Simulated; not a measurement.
# Layer-resolved density of states of two layers of 1T-SnSe₂

The density of states of two layers of 1T-SnSe₂, projected onto the atoms of each layer (r²SCAN-D4, 18 × 18 k-points in the plane). Symbols along the top name the layers, the dashed line is the valence edge. The brightest or darkest 1 % of values share one colour.

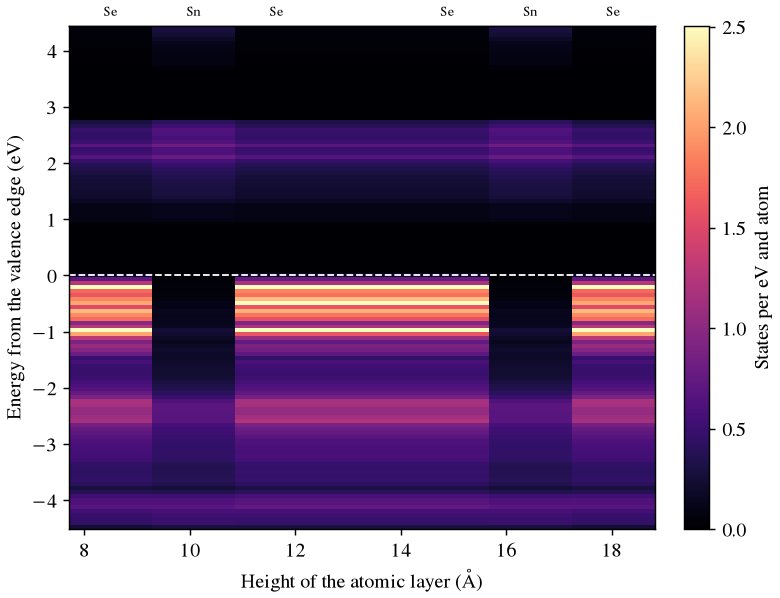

On this mesh of k-points the gap is 0.89 eV, and no layer has states in it. In the top 1 eV of the valence band the Se layers at 8.5, 11.6, 14.9 and 18.0 Å have the most states per atom (1.66 per eV), in the lowest 1 eV of the conduction band the Sn layers at 10.1 and 16.5 Å (0.23). Spin–orbit coupling is left out.

Values given without a source come from calculations.

Measured cost: 43 s on 4 threads of Intel Xeon Platinum 8375C at 2.90GHz (Ice Lake), shared host (SCF and DOS, r2SCAN-D4, SnSe2, 6 atoms, k-mesh 18×18×1, cutoff 500 eV).
